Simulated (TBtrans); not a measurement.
# Nine atomic layers of Ge(001), Ge-terminated, between Pt(100) leads: one junction, two ways to compute it

The conductance of nine atomic layers of Ge(001), Ge-terminated, between Pt(100) leads, counted for one cell of the surface net, at zero bias, for electrons of each energy, on one geometry (PBE, SIESTA), by DZP basis; SZP basis. SZ, SZP and DZP are atomic-orbital bases of growing size. To fit on one net, parts of the stack are strained in the plane by up to 2.5 %. Spin–orbit coupling is left out. Both spins are treated alike.

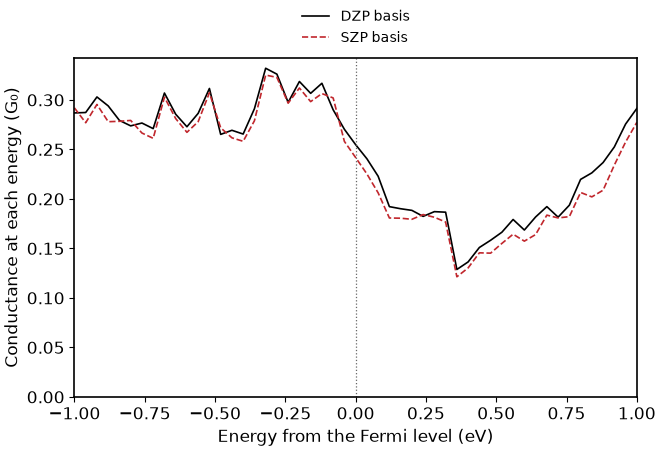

```
      run  conductance at the Fermi level (G₀ = 2e²/h)
DZP basis                                        0.255
SZP basis                                        0.242
```

At the Fermi level the conductances lie within 6 % of each other. Over the whole window the curves differ from the first one by 0.01 (root mean square). The largest difference from the first one anywhere in the window is 0.028 G₀. Peaks and dips narrower than the step between energies can be missed or misdrawn. PBE makes the gap of a semiconductor too small, which as a rule lets too much through.

Measured cost of this study's runs, whether or not they are used above (TBtrans, transmission, PBE, Ge9Pt26, 35 atoms, k-mesh 8×8×2, transverse mesh 14×14), all on 4 MPI ranks of Intel Xeon Platinum 8259CL at 2.50GHz (Skylake/Cascade Lake), shared host:

| basis | wall time |
| --- | --- |
| DZP | 12 min |
| SZP | 3.7 min |

Each time is that of one step. Some steps read the files of earlier runs, which need not all be listed here.
